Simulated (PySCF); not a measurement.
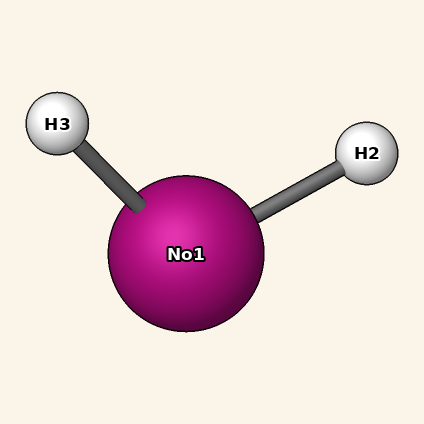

The thickness of each stick grows with its Mayer bond order. Charge 0, singlet. Computed geometry: PBE0/RSC97/def2-TZVP with core potentials optimisation. Level of theory: PBE0/RSC97/def2-TZVP, core potentials on No (PySCF 2.14.0).

List the Mayer bond orders of No1–H2 (one bond of each equivalent set).

```
  bond  Mayer order  length (Å)
No1–H2         0.75       2.030
```

Timing: the PySCF run behind this (3 atoms in its input) took 46 s of wall time on 2 threads of Intel Xeon 6975P-C (Granite Rapids). The host was shared, so the time is rough.
